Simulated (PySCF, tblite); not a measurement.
# C2H8OSi: deprotonation, part 3 of 4

tblite 0.8.0 and PySCF 2.14.0. Atoms count from 0. Earlier steps stand in the parts before.

## 18. Relaxing the molecule at PBE0-D3(BJ)/ma-def2-SVP

This step treats C₂H₇OSi−, `[CH2-][Si@@H](C)O`.

The job: settings as JSON, then the geometry in Å.

```
{"job": {"xc": "PBE0", "basis": "ma-def2-SVP", "d3": "d3bj", "grid": 1, "kind": "geom"}, "charge": -1, "multiplicity": 1}
C     -1.425617     0.390578     0.536278
Si    -0.126982    -0.329471    -0.487965
C      1.581923     0.231943     0.181969
O     -0.187609    -2.021513    -0.381039
H     -1.436019     1.487443     0.582823
H     -2.443515     0.058852     0.278139
H      0.178115    -0.359704    -1.977785
H      2.391137    -0.417144    -0.151588
H      1.605230     0.253535     1.269494
H      1.807323     1.239550    -0.166140
H     -0.623802    -2.293049     0.420847
```

The program printed:

```text
step   0  E = -444.67441084  max force = 0.015480
step   1  E = -444.68010978  max force = 0.005723
step   2  E = -444.68146501  max force = 0.002202
step   3  E = -444.68213399  max force = 0.002829
step   4  E = -444.68232904  max force = 0.001891
step   5  E = -444.68247523  max force = 0.000612
step   6  E = -444.68254745  max force = 0.000602
step   7  E = -444.68259168  max force = 0.000384
step   8  E = -444.68260008  max force = 0.000384
optimisation converged
```

Wall time 38 s (1 thread of Intel Xeon Platinum 8375C at 2.90GHz, shared host).

Relaxation path:

| step | energy from step 0 (eV) | largest force component (eV/Å) |
| --- | --- | --- |
| 0 | 0.0000 | 0.7960 |
| 1 | -0.1551 | 0.2943 |
| 2 | -0.1920 | 0.1132 |
| 3 | -0.2102 | 0.1455 |
| 4 | -0.2155 | 0.0972 |
| 5 | -0.2194 | 0.0315 |
| 6 | -0.2214 | 0.0310 |
| 7 | -0.2226 | 0.0197 |
| 8 | -0.2228 | 0.0197 |

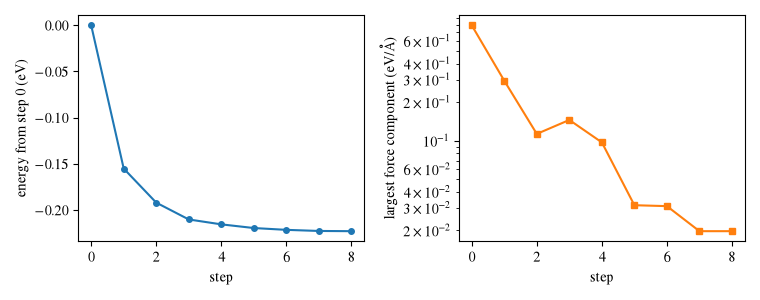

Energy and force, step by step.

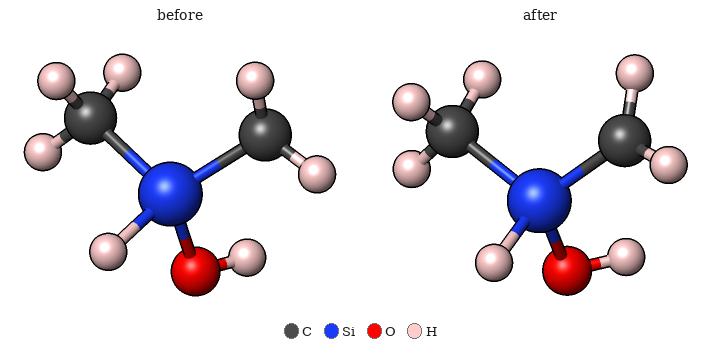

Before and after, at one scale.

Close pairs (by a distance rule), those that changed most:

| bond | before (Å) | after (Å) | change (Å) |
| --- | --- | --- | --- |
| Si1–O3 | 1.697 | 1.746 | +0.049 |
| C0–Si1 | 1.804 | 1.772 | -0.032 |
| C2–H8 | 1.088 | 1.104 | +0.016 |
| Si1–C2 | 1.919 | 1.906 | -0.014 |
| C2–H9 | 1.090 | 1.103 | +0.013 |
| C2–H7 | 1.090 | 1.103 | +0.013 |
| O3–H10 | 0.952 | 0.965 | +0.012 |
| C0–H5 | 1.101 | 1.098 | -0.004 |

The end geometry stands in the next job.

| at the end point | value |
| --- | --- |
| point group (found at 0.08 Å tolerance) | C1 |
| rotational constants (GHz, main isotopes) | 6.109, 5.654, 3.424 |

## 19. Harmonic vibrations (C₂H₇OSi−, [CH2-][Si@@H](C)O, multiplicity 1): PBE0-D3(BJ)/ma-def2-SVP

The job: settings as JSON, then the geometry in Å.

```
{"job": {"xc": "PBE0", "basis": "ma-def2-SVP", "d3": "d3bj", "grid": 2, "kind": "hessian"}, "charge": -1, "multiplicity": 1}
C     -1.409594     0.539209     0.357421
Si    -0.128741    -0.374599    -0.456582
C      1.625872     0.167350     0.053335
O     -0.122658    -2.094540    -0.157295
H     -1.203664     1.117259     1.268428
H     -2.436336     0.625455    -0.021110
H     -0.150705    -0.381862    -1.976722
H      2.373481    -0.601091    -0.204226
H      1.660154     0.321800     1.145773
H      1.910251     1.115432    -0.432586
H     -0.789054    -2.209599     0.530907
```

The program printed:

```text
coarse grid: 9224 points
cycle   1  E = -444.4275594702  dE =  1.088e-01  |g| = 8.677e-01  |ddm| = 3.168e+00
cycle   2  E = -444.0169265344  dE =  4.106e-01  |g| = 1.480e+00  |ddm| = 1.602e+01
cycle   3  E = -444.6142437218  dE = -5.973e-01  |g| = 1.267e-01  |ddm| = 1.547e+01
cycle   4  E = -444.6178871626  dE = -3.643e-03  |g| = 7.730e-02  |ddm| = 2.833e-01
cycle   5  E = -444.6194120276  dE = -1.525e-03  |g| = 2.004e-02  |ddm| = 1.872e-01
cycle   6  E = -444.6194974210  dE = -8.539e-05  |g| = 7.456e-03  |ddm| = 3.936e-02
cycle   7  E = -444.6195135067  dE = -1.609e-05  |g| = 1.386e-03  |ddm| = 2.754e-02
cycle   8  E = -444.6195141509  dE = -6.442e-07  |g| = 3.817e-04  |ddm| = 1.378e-02
final grid: 83160 points
cycle   9  E = -444.6826079824  dE = -1.013e-05  |g| = 7.761e-03  |ddm| = 3.028e-02
cycle  10  E = -444.6825839035  dE =  2.408e-05  |g| = 1.267e-02  |ddm| = 2.180e-02
cycle  11  E = -444.6826226761  dE = -3.877e-05  |g| = 1.106e-03  |ddm| = 1.459e-02
cycle  12  E = -444.6826229807  dE = -3.046e-07  |g| = 8.793e-05  |ddm| = 1.288e-03
cycle  13  E = -444.6826229833  dE = -2.589e-09  |g| = 3.397e-05  |ddm| = 3.956e-04
cycle  14  E = -444.6826229837  dE = -3.932e-10  |g| = 6.957e-06  |ddm| = 9.482e-05
cycle  15  E = -444.6826229837  dE = -1.228e-11  |g| = 2.393e-06  |ddm| = 2.965e-05
converged SCF energy = -444.6826229837

mode    cm-1
  1     -45.1
  2     151.5
  3     217.6
  4     260.1
  5     282.4
  6     340.7
  7     410.9
  8     577.0
  9     633.3
 10     707.6
 11     764.9
 12     797.6
 13     831.5
 14     855.2
 15     890.0
 16     955.7
 17    1218.5
 18    1335.9
 19    1427.1
 20    1432.9
 21    2066.1
 22    3030.5
 23    3120.3
 24    3130.8
 25    3137.7
 26    3209.3
 27    3858.9
ZPE 213.469  H(298)-E 235.123  G(298)-E 134.999 kJ/mol  S 335.82 J/(mol K)
```

It took 3.2 min on 1 thread of Intel Xeon Platinum 8375C at 2.90GHz, shared host; peak memory 1.6 GiB.

Zero-point energy 213.47 kJ/mol (xTB gave 211.81). The log holds an imaginary mode, so this geometry is no minimum and the value is not that of one.

## 20. Geometry optimisation at PBE0-D3(BJ)/ma-def2-SVP

This step treats C₂H₇OSi−, `[CH2-][Si@@H](C)O`.

The job: settings as JSON, then the geometry in Å.

```
{"job": {"xc": "PBE0", "basis": "ma-def2-SVP", "d3": "d3bj", "grid": 1, "kind": "geom"}, "charge": -1, "multiplicity": 1}
C     -1.398732     0.530724     0.366222
Si    -0.123008    -0.379997    -0.460167
C      1.621124     0.185782     0.063352
O     -0.146087    -2.098869    -0.170693
H     -1.140809     1.228203     1.189431
H     -2.450374     0.559753     0.041693
H     -0.107541    -0.415259    -1.982200
H      2.375298    -0.583564    -0.171849
H      1.642973     0.362827     1.152911
H      1.907536     1.124402    -0.440503
H     -0.723066    -2.188863     0.609084
```

The program printed:

```text
step   0  E = -444.68238192  max force = 0.007117
step   1  E = -444.63948452  max force = 0.175525
step   2  E = -444.67498366  max force = 0.058467
step   3  E = -444.68139344  max force = 0.020988
step   4  E = -444.68241000  max force = 0.006843
step   5  E = -444.68254103  max force = 0.000550
step   6  E = -444.68254753  max force = 0.000283
optimisation converged
```

It took 26 s on 1 thread of Intel Xeon Platinum 8375C at 2.90GHz, shared host.

The steps of the relaxation: (the energy doesn't fall at every step)

| step | energy from step 0 (eV) | largest force component (eV/Å) |
| --- | --- | --- |
| 0 | 0.0000 | 0.3660 |
| 1 | 1.1673 | 9.0259 |
| 2 | 0.2013 | 3.0065 |
| 3 | 0.0269 | 1.0792 |
| 4 | -0.0008 | 0.3519 |
| 5 | -0.0043 | 0.0283 |
| 6 | -0.0045 | 0.0146 |

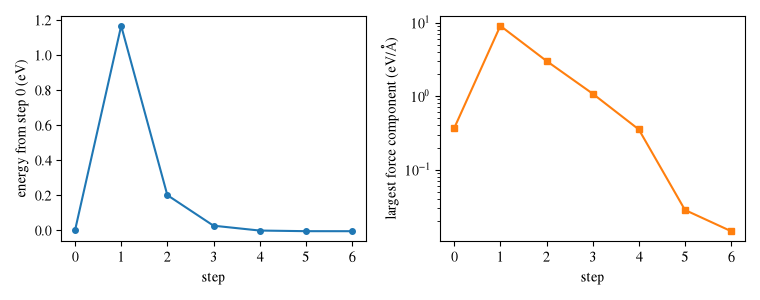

Energy and force, step by step.

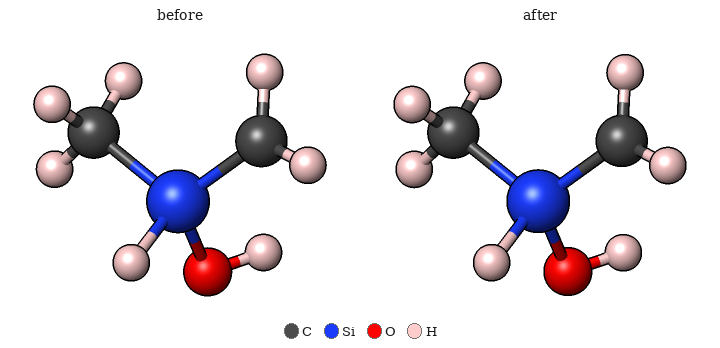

The geometry before (left) and after (right).

Distances of close pairs at the start and the end, largest changes first:

| bond | before (Å) | after (Å) | change (Å) |
| --- | --- | --- | --- |
| C0–H4 | 1.109 | 1.098 | -0.011 |
| O3–H10 | 0.974 | 0.965 | -0.009 |
| C0–H5 | 1.101 | 1.098 | -0.003 |
| Si1–C2 | 1.907 | 1.907 | +0.000 |
| C2–H8 | 1.104 | 1.104 | -0.000 |
| Si1–O3 | 1.743 | 1.743 | -0.000 |
| C0–Si1 | 1.772 | 1.772 | +0.000 |
| Si1–H6 | 1.523 | 1.522 | -0.000 |

The next job starts from the end point, and lists it.

| at the end point | value |
| --- | --- |
| point group (found at 0.08 Å tolerance) | C1 |
| rotational constants (GHz, main isotopes) | 6.037, 5.723, 3.422 |

## 21. Harmonic vibrations (C2H7OSi−, [CH2-][Si@@H](C)O, multiplicity 1): PBE0-D3(BJ)/ma-def2-SVP

The job: settings as JSON, then the geometry in Å.

```
{"job": {"xc": "PBE0", "basis": "ma-def2-SVP", "d3": "d3bj", "grid": 2, "kind": "hessian"}, "charge": -1, "multiplicity": 1}
C     -1.399048     0.529582     0.373348
Si    -0.123709    -0.380845    -0.454617
C      1.622534     0.188717     0.059084
O     -0.144221    -2.098702    -0.160837
H     -1.153350     1.230585     1.182624
H     -2.446468     0.552221     0.044787
H     -0.111069    -0.417423    -1.976418
H      2.376961    -0.578505    -0.181180
H      1.650713     0.366168     1.148061
H      1.903535     1.127739    -0.446664
H     -0.718558    -2.194364     0.609090
```

The program printed:

```text
coarse grid: 9224 points
cycle   1  E = -444.4283379727  dE =  1.084e-01  |g| = 8.660e-01  |ddm| = 3.176e+00
cycle   2  E = -444.0091373672  dE =  4.192e-01  |g| = 1.481e+00  |ddm| = 1.925e+01
cycle   3  E = -444.6136938785  dE = -6.046e-01  |g| = 1.349e-01  |ddm| = 1.868e+01
cycle   4  E = -444.6179734524  dE = -4.280e-03  |g| = 8.190e-02  |ddm| = 3.216e-01
cycle   5  E = -444.6196615109  dE = -1.688e-03  |g| = 2.178e-02  |ddm| = 2.115e-01
cycle   6  E = -444.6197630953  dE = -1.016e-04  |g| = 7.866e-03  |ddm| = 4.276e-02
cycle   7  E = -444.6197810370  dE = -1.794e-05  |g| = 1.468e-03  |ddm| = 3.095e-02
cycle   8  E = -444.6197817710  dE = -7.340e-07  |g| = 4.089e-04  |ddm| = 1.510e-02
final grid: 83160 points
cycle   9  E = -444.6825535960  dE = -1.042e-05  |g| = 7.601e-03  |ddm| = 2.497e-02
cycle  10  E = -444.6825307938  dE =  2.280e-05  |g| = 1.240e-02  |ddm| = 2.248e-02
cycle  11  E = -444.6825675834  dE = -3.679e-05  |g| = 1.071e-03  |ddm| = 1.450e-02
cycle  12  E = -444.6825678685  dE = -2.850e-07  |g| = 8.926e-05  |ddm| = 1.229e-03
cycle  13  E = -444.6825678711  dE = -2.596e-09  |g| = 3.571e-05  |ddm| = 2.564e-04
cycle  14  E = -444.6825678715  dE = -3.962e-10  |g| = 1.044e-05  |ddm| = 1.258e-04
cycle  15  E = -444.6825678715  dE = -3.274e-11  |g| = 4.811e-06  |ddm| = 2.567e-05
converged SCF energy = -444.6825678715

mode    cm-1
  1      85.6
  2     141.5
  3     213.4
  4     259.3
  5     285.3
  6     348.5
  7     430.1
  8     582.6
  9     631.4
 10     713.0
 11     759.1
 12     799.4
 13     825.5
 14     859.0
 15     896.6
 16     959.3
 17    1217.1
 18    1336.6
 19    1427.0
 20    1433.9
 21    2053.8
 22    3030.3
 23    3118.3
 24    3131.4
 25    3136.7
 26    3207.6
 27    3851.6
ZPE 213.735  H(298)-E 235.148  G(298)-E 135.535 kJ/mol  S 334.11 J/(mol K)
```

It took 3.2 min on 1 thread of Intel Xeon Platinum 8375C at 2.90GHz, shared host; peak memory 1.6 GiB.

Zero-point energy 213.74 kJ/mol (xTB gave 211.81).

## 22. Single point (C2H7OSi−, [CH2-][Si@@H](C)O, multiplicity 1): wB97X-D3(BJ)/ma-def2-TZVP

Geometry: PBE0-D3(BJ)/ma-def2-SVP.

Settings changed since step 21:

```diff
@@ -1,2 +1,2 @@
-{"job": {"xc": "PBE0", "basis": "ma-def2-SVP", "d3": "d3bj", "grid": 2, "kind": "hessian"}, "charge": -1, "multiplicity": 1}
+{"job": {"kind": "sp", "xc": "wB97X", "basis": "ma-def2-TZVP", "d3": "d3bj", "grid": 2}, "charge": -1, "multiplicity": 1}
 C     -1.399048     0.529582     0.373348
```

The program printed:

```text
coarse grid: 9224 points
cycle   1  E = -445.2001580816  dE =  9.617e-02  |g| = 8.093e-01  |ddm| = 2.281e+00
cycle   2  E = -445.2057186269  dE = -5.561e-03  |g| = 8.854e-01  |ddm| = 1.606e+00
cycle   3  E = -445.3500188720  dE = -1.443e-01  |g| = 7.414e-02  |ddm| = 7.885e-01
cycle   4  E = -445.3511374461  dE = -1.119e-03  |g| = 3.832e-02  |ddm| = 8.294e-02
cycle   5  E = -445.3515439241  dE = -4.065e-04  |g| = 8.244e-03  |ddm| = 5.910e-02
cycle   6  E = -445.3515757064  dE = -3.178e-05  |g| = 2.674e-03  |ddm| = 1.962e-02
cycle   7  E = -445.3515812594  dE = -5.553e-06  |g| = 1.191e-03  |ddm| = 1.184e-02
final grid: 83160 points
cycle   8  E = -445.3473146203  dE = -2.909e-05  |g| = 3.471e-03  |ddm| = 2.466e-02
cycle   9  E = -445.3473151090  dE = -4.887e-07  |g| = 3.286e-03  |ddm| = 4.942e-03
cycle  10  E = -445.3473170372  dE = -1.928e-06  |g| = 4.695e-04  |ddm| = 2.112e-03
cycle  11  E = -445.3473170936  dE = -5.632e-08  |g| = 1.879e-04  |ddm| = 1.065e-03
cycle  12  E = -445.3473171091  dE = -1.549e-08  |g| = 4.514e-05  |ddm| = 6.719e-04
cycle  13  E = -445.3473171122  dE = -3.111e-09  |g| = 1.564e-05  |ddm| = 5.316e-04
converged SCF energy = -445.3473171122
```

Run time: 12 s. Hardware: 1 thread of Intel Xeon Platinum 8375C at 2.90GHz, shared host; peak memory 0.66 GiB.

## 23. Single point (C2H7OSi radical): wB97X-D3(BJ)/ma-def2-TZVP

Geometry: PBE0-D3(BJ)/ma-def2-SVP, that of another charge or spin state.

Settings changed since step 22:

```diff
@@ -1,2 +1,2 @@
-{"job": {"kind": "sp", "xc": "wB97X", "basis": "ma-def2-TZVP", "d3": "d3bj", "grid": 2}, "charge": -1, "multiplicity": 1}
+{"job": {"kind": "sp", "xc": "wB97X", "basis": "ma-def2-TZVP", "d3": "d3bj", "grid": 2}, "charge": 0, "multiplicity": 2}
 C     -1.399048     0.529582     0.373348
```

The program printed:

```text
final grid: 83160 points
cycle   1  E = -445.2686384866  dE = -3.916e-02  |g| = 2.105e-01  |ddm| = 5.487e-01
cycle   2  E = -445.2807034327  dE = -1.206e-02  |g| = 1.409e-01  |ddm| = 2.214e-01
cycle   3  E = -445.2905764214  dE = -9.873e-03  |g| = 2.129e-02  |ddm| = 9.541e-02
cycle   4  E = -445.2907865826  dE = -2.102e-04  |g| = 8.252e-03  |ddm| = 1.744e-02
cycle   5  E = -445.2908671448  dE = -8.056e-05  |g| = 2.029e-03  |ddm| = 1.679e-02
cycle   6  E = -445.2908740520  dE = -6.907e-06  |g| = 8.849e-04  |ddm| = 3.967e-03
cycle   7  E = -445.2908752008  dE = -1.149e-06  |g| = 2.677e-04  |ddm| = 1.775e-03
cycle   8  E = -445.2908753315  dE = -1.307e-07  |g| = 1.178e-04  |ddm| = 6.978e-04
cycle   9  E = -445.2908753539  dE = -2.241e-08  |g| = 3.746e-05  |ddm| = 2.623e-04
cycle  10  E = -445.2908753572  dE = -3.302e-09  |g| = 1.296e-05  |ddm| = 9.840e-05
converged SCF energy = -445.2908753572
```

Wall time 22 s (1 thread of Intel Xeon Platinum 8375C at 2.90GHz, shared host); peak memory 0.73 GiB.

## 24. Single point (C2H7OSi−, [CH2-][Si@@H](C)O, multiplicity 1): wB97X-D3(BJ)/ma-def2-TZVP in toluene

Geometry: PBE0-D3(BJ)/ma-def2-SVP.

Settings changed since step 23:

```diff
@@ -1,2 +1,2 @@
-{"job": {"kind": "sp", "xc": "wB97X", "basis": "ma-def2-TZVP", "d3": "d3bj", "grid": 2}, "charge": 0, "multiplicity": 2}
+{"job": {"kind": "sp", "xc": "wB97X", "basis": "ma-def2-TZVP", "d3": "d3bj", "grid": 2, "solvent": "toluene"}, "charge": -1, "multiplicity": 1}
 C     -1.399048     0.529582     0.373348
```

The program printed:

```text
final grid: 83160 points
cycle   1  E = -445.3983100762  dE = -6.811e-04  |g| = 1.625e-02  |ddm| = 3.050e-01
cycle   2  E = -445.3983853515  dE = -7.528e-05  |g| = 1.163e-02  |ddm| = 7.939e-02
cycle   3  E = -445.3984236840  dE = -3.833e-05  |g| = 2.548e-03  |ddm| = 2.471e-02
cycle   4  E = -445.3984284354  dE = -4.751e-06  |g| = 8.955e-04  |ddm| = 2.313e-02
cycle   5  E = -445.3984289169  dE = -4.815e-07  |g| = 3.175e-04  |ddm| = 5.848e-03
cycle   6  E = -445.3984289900  dE = -7.311e-08  |g| = 1.685e-04  |ddm| = 1.631e-03
cycle   7  E = -445.3984290130  dE = -2.292e-08  |g| = 5.180e-05  |ddm| = 8.688e-04
cycle   8  E = -445.3984290165  dE = -3.485e-09  |g| = 1.744e-05  |ddm| = 3.452e-04
converged SCF energy = -445.3984290165
```

It took 16 s on 1 thread of Intel Xeon Platinum 8375C at 2.90GHz, shared host; peak memory 0.73 GiB.

## 25. Single point (C₂H₇OSi−, [CH2-][Si@@H](C)O, multiplicity 1): wB97X-D3(BJ)/ma-def2-TZVP in N,N-dimethylformamide

Geometry: PBE0-D3(BJ)/ma-def2-SVP.

Settings changed since step 24:

```diff
@@ -1,2 +1,2 @@
-{"job": {"kind": "sp", "xc": "wB97X", "basis": "ma-def2-TZVP", "d3": "d3bj", "grid": 2, "solvent": "toluene"}, "charge": -1, "multiplicity": 1}
+{"job": {"kind": "sp", "xc": "wB97X", "basis": "ma-def2-TZVP", "d3": "d3bj", "grid": 2, "solvent": "N,N-dimethylformamide"}, "charge": -1, "multiplicity": 1}
 C     -1.399048     0.529582     0.373348
```

The program printed:

```text
final grid: 83160 points
cycle   1  E = -445.4359798430  dE = -2.228e-03  |g| = 2.836e-02  |ddm| = 4.805e-01
cycle   2  E = -445.4362458901  dE = -2.660e-04  |g| = 1.976e-02  |ddm| = 1.268e-01
cycle   3  E = -445.4363568204  dE = -1.109e-04  |g| = 4.922e-03  |ddm| = 3.514e-02
cycle   4  E = -445.4363747341  dE = -1.791e-05  |g| = 1.807e-03  |ddm| = 3.548e-02
cycle   5  E = -445.4363762809  dE = -1.547e-06  |g| = 6.405e-04  |ddm| = 7.190e-03
cycle   6  E = -445.4363765517  dE = -2.707e-07  |g| = 3.036e-04  |ddm| = 2.822e-03
cycle   7  E = -445.4363766429  dE = -9.127e-08  |g| = 9.856e-05  |ddm| = 2.215e-03
cycle   8  E = -445.4363766593  dE = -1.636e-08  |g| = 3.869e-05  |ddm| = 1.185e-03
cycle   9  E = -445.4363766616  dE = -2.328e-09  |g| = 1.721e-05  |ddm| = 4.521e-04
converged SCF energy = -445.4363766616
```

It took 18 s on 1 thread of Intel Xeon Platinum 8375C at 2.90GHz, shared host; peak memory 0.73 GiB.

## 26. Optimising the geometry with GFN2-xTB

This step treats C₂H₇OSi−, `C[Si-](C)O`.

The job: settings as JSON, then the geometry in Å.

```
{"job": {"kind": "relax", "xc": "GFN2-xTB", "basis": "xTB"}, "charge": -1, "multiplicity": 1}
C     -1.422200     0.719600     0.125600
Si    -0.072800    -0.355900    -0.549500
C      1.614600     0.222800     0.113700
O     -0.323300    -1.960100    -0.130700
H     -1.308900     1.762000    -0.196500
H     -1.461500     0.732800     1.224100
H     -2.421800     0.383300    -0.229800
H      2.422800    -0.412800    -0.235200
H      1.630100     0.238200     1.211100
H      1.796900     1.251400    -0.234600
H     -0.366800    -2.203000     0.816100
```

The program printed:

```text
step      E/eV     max force
  0    -374.98391    2.961
  1    -375.12322    1.898
  2    -375.22238    0.718
  3    -375.24987    0.567
  4    -375.25887    0.322
  5    -375.26611    0.325
  6    -375.27283    0.296
  7    -375.28110    0.405
  8    -375.29105    0.333
  9    -375.30250    0.356
 10    -375.31433    0.302
 11    -375.32239    0.215
 12    -375.32637    0.196
 13    -375.32975    0.151
 14    -375.33276    0.180
 15    -375.33511    0.140
 16    -375.33668    0.097
 17    -375.33760    0.092
 18    -375.33837    0.097
 19    -375.33920    0.070
 20    -375.33973    0.049
 21    -375.33992    0.028
 22    -375.33999    0.019
 23    -375.34002    0.015
 24    -375.34006    0.013
 25    -375.34010    0.019
 26    -375.34013    0.024
 27    -375.34018    0.027
 28    -375.34025    0.025
 29    -375.34035    0.032
 30    -375.34047    0.034
 31    -375.34057    0.025
 32    -375.34063    0.015
 33    -375.34065    0.012
 34    -375.34066    0.012
 35    -375.34068    0.013
 36    -375.34069    0.012
 37    -375.34070    0.007
```

Relaxation path: (not every step is listed)

| step | energy from step 0 (eV) | largest force (eV/Å) |
| --- | --- | --- |
| 0 | 0.0000 | 2.9608 |
| 1 | -0.1393 | 1.8981 |
| 2 | -0.2385 | 0.7178 |
| 3 | -0.2660 | 0.5675 |
| 4 | -0.2750 | 0.3218 |
| 5 | -0.2822 | 0.3248 |
| 6 | -0.2889 | 0.2964 |
| 7 | -0.2972 | 0.4052 |
| 8 | -0.3071 | 0.3326 |
| 10 | -0.3304 | 0.3021 |
| 12 | -0.3425 | 0.1962 |
| 14 | -0.3489 | 0.1799 |
| 16 | -0.3528 | 0.0968 |
| 18 | -0.3545 | 0.0966 |
| 20 | -0.3558 | 0.0488 |
| 22 | -0.3561 | 0.0191 |
| 24 | -0.3562 | 0.0135 |
| 26 | -0.3562 | 0.0241 |
| 28 | -0.3563 | 0.0250 |
| 30 | -0.3566 | 0.0335 |
| 32 | -0.3567 | 0.0150 |
| 33 | -0.3567 | 0.0116 |
| 34 | -0.3568 | 0.0121 |
| 35 | -0.3568 | 0.0126 |
| 36 | -0.3568 | 0.0116 |
| 37 | -0.3568 | 0.0073 |

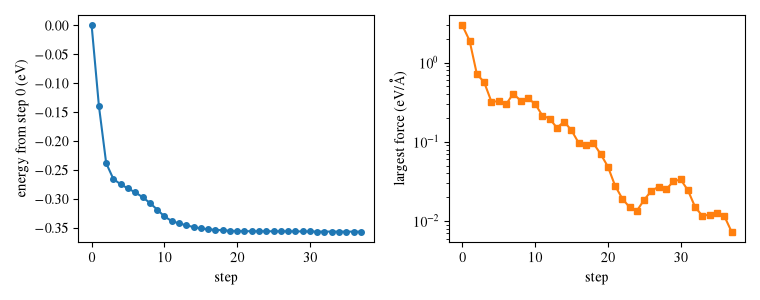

Energy and largest force along the relaxation.

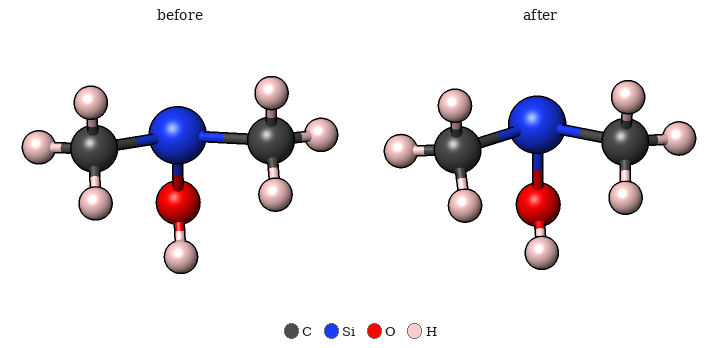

Before and after, at one scale.

Close pairs (by a distance rule), those that changed most:

| bond | before (Å) | after (Å) | change (Å) |
| --- | --- | --- | --- |
| C0–Si1 | 1.853 | 1.941 | +0.088 |
| Si1–C2 | 1.903 | 1.942 | +0.038 |
| Si1–O3 | 1.677 | 1.701 | +0.024 |
| C0–H6 | 1.113 | 1.094 | -0.019 |
| O3–H10 | 0.978 | 0.963 | -0.016 |
| C2–H7 | 1.086 | 1.094 | +0.009 |
| C2–H9 | 1.101 | 1.094 | -0.007 |
| C2–H8 | 1.098 | 1.101 | +0.004 |

The next job starts from the end point, and lists it.

(Part 3 of 4 ends here.)
